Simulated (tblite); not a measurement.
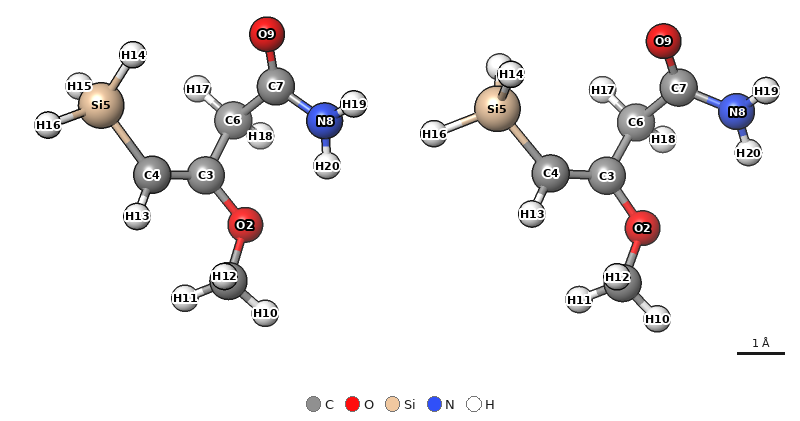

Two geometries of C5H11NO2Si, drawn at one scale. One is the start of a relaxation, the other its converged end. Style: ball-and-stick. Shown face on.

Level of theory: GFN2-xTB geometry optimisation, gas phase (tblite). 

Q: Which one is relaxed?

A: The left one is the relaxed one. Over 144 geometry steps the energy falls by 0.215 eV. An H atom moves most after the best rigid fit: 0.89 Å. By element the largest moves are H 0.89 Å, N 0.42 Å, O 0.28 Å, C 0.18 Å, Si 0.12 Å. Some distances before and after: C–Si 1.830 → 1.876 Å, C–C 1.360 → 1.330 Å, H–Si 1.491 → 1.469 Å, C–N 1.368 → 1.351 Å. Bond angles that change, for instance: Si–C–H 109.2° → 116.7°, C–C–Si 130.1° → 124.7°, H–C–H 106.2° → 110.1°. Groups turn about C–Si by about 30°, C–C by about 20°.

Run time: the GFN2-xTB geometry optimisation behind this (20 atoms in its input) took 1.5 s of wall time on one thread of Intel Xeon at 2.7 GHz, with a peak memory of 0.18 GiB. The host was shared with other jobs.
